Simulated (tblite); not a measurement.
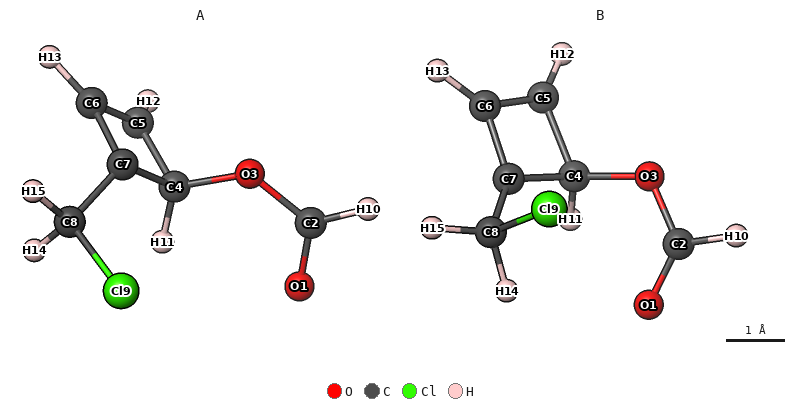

Two geometries of C₆H₆ClO₂ (multiplicity 2), drawn at one scale. One is the start of a relaxation, the other its converged end. Style: ball-and-stick. Shown from a free direction.

Theory: tblite, GFN2-xTB geometry optimisation, gas phase. 

Q: Which of the two is the end point?

A: Structure B is the relaxed one. Cl9 moves most after the best rigid fit: 1.59 Å. Largest moves by element: Cl 1.59 Å, H 1.52 Å, O 1.10 Å, C 0.69 Å. Some distances before and after: C6–C7 1.468 → 1.402 Å, O1–C2 1.257 → 1.195 Å, C2–O3 1.378 → 1.321 Å, C8–Cl9 1.789 → 1.845 Å. Among the angles between lasting bonds that change: C6–C7–C8 119.4° → 137.5°, O3–C2–H10 123.0° → 108.6°, C4–C7–C8 119.8° → 131.7°. Among other motions, torsion angles change about O3–C4 by about 50°. Over 153 geometry steps the energy falls by 123.7 kJ/mol. The run took 0.92 s on 1 thread of Arm Neoverse V2, on a shared host.
